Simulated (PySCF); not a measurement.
# C4H11NO2Si (SMILES CC(=O)O[SiH2]N(C)C): what the fields show

```yaml
atoms:
  - { symbol: C, position_ang: [3.3583, -0.6763, -0.1309] }
  - { symbol: C, position_ang: [2.3454, 0.3933, 0.1808] }
  - { symbol: O, position_ang: [2.6151, 1.4998, 0.5642] }
  - { symbol: O, position_ang: [1.1033, -0.0086, -0.0209] }
  - { symbol: Si, position_ang: [-0.1644, 1.0410, 0.2260] }
  - { symbol: N, position_ang: [-1.4781, 0.1050, -0.3423] }
  - { symbol: C, position_ang: [-2.7800, 0.7140, -0.4091] }
  - { symbol: C, position_ang: [-1.5438, -1.3368, -0.2862] }
  - { symbol: H, position_ang: [3.3429, -0.8713, -1.2013] }
  - { symbol: H, position_ang: [3.0914, -1.5957, 0.3846] }
  - { symbol: H, position_ang: [4.3495, -0.3491, 0.1676] }
  - { symbol: H, position_ang: [-0.1591, 1.4034, 1.6473] }
  - { symbol: H, position_ang: [-0.0308, 2.2016, -0.6465] }
  - { symbol: H, position_ang: [-2.6732, 1.7889, -0.5153] }
  - { symbol: H, position_ang: [-3.3318, 0.3239, -1.2681] }
  - { symbol: H, position_ang: [-3.3678, 0.5135, 0.4942] }
  - { symbol: H, position_ang: [-2.1090, -1.6799, 0.5878] }
  - { symbol: H, position_ang: [-0.5382, -1.7422, -0.2396] }
  - { symbol: H, position_ang: [-2.0396, -1.7152, -1.1845] }
```

Geometry: GFN2-xTB.

Theory: PBE0/def2-SVPD, SCF density, gas phase (PySCF 2.14.0).

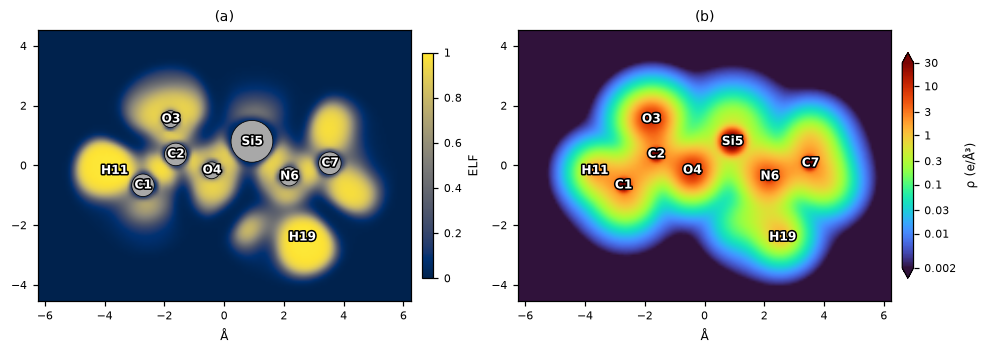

Figure 1. (a) ELF; (b) total electron density on the plane of atoms C2, C1 and H11. Grey discs cover the atomic cores in the ELF map.

Interpret the plot.

- The plane passes through C, O, Si, N and H nuclei.
- C–O (1.20 Å): ρ is about 3.4 e/Å³ halfway; the ELF peaks at about 0.90 between the atoms (a short, multiple covalent bond).
- C–N (1.44 Å): ρ is about 2 e/Å³ halfway; the ELF peaks at about 0.95 between the atoms; a covalent bond.
- C–C (1.51 Å): the density is about 1.8 e/Å³ at the midpoint; the ELF peaks at about 0.95 between the atoms, as expected for localised, covalent bonding.
- Si–O (1.66 Å): the density is about 1.1 e/Å³ at the midpoint; the ELF peaks at about 0.90 between the atoms: a shared but strongly polarised pair.
- Si–N (1.71 Å): the density is about 1.1 e/Å³ at the midpoint; the ELF peaks at about 0.90 between the atoms (a shared but strongly polarised pair).
- The ELF also peaks beside O4 and O3, away from the bonds: lone-pair regions.

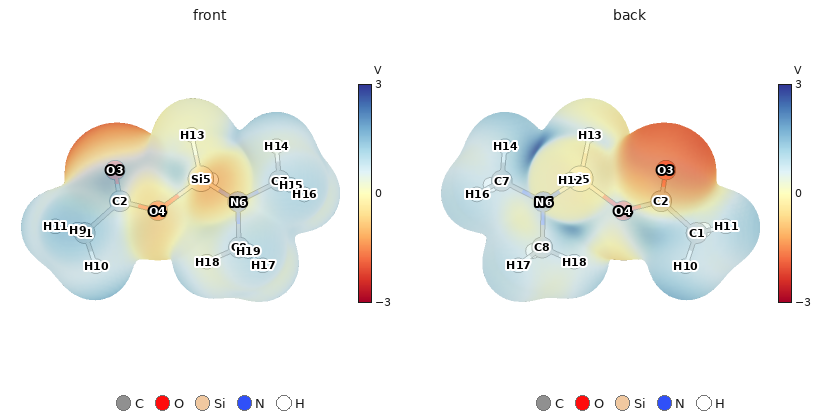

Figure 2. The molecular electrostatic potential painted on the density surface at 0.004 e/bohr³, seen from the front and from behind; the colour scale runs from red (negative) to blue (positive).

Which sites attract a positive test charge, and which a negative one?

A positive charge is drawn to the negative regions and a negative charge to the positive ones. The most negative region (about −1.9 V) lies over O3, the most positive (about +2.1 V) over Si5. O3 is a likely acceptor of a hydrogen bond.

How polar is the molecule by this calculation?

Its dipole moment is 2.72 D.

Run time: the TDDFT PBE0/def2-SVPD run behind this (19 atoms in its input) took 46 s on one thread of Arm Neoverse V2, with a peak memory of 1 GiB. The host was shared with other jobs, which can slow a run.
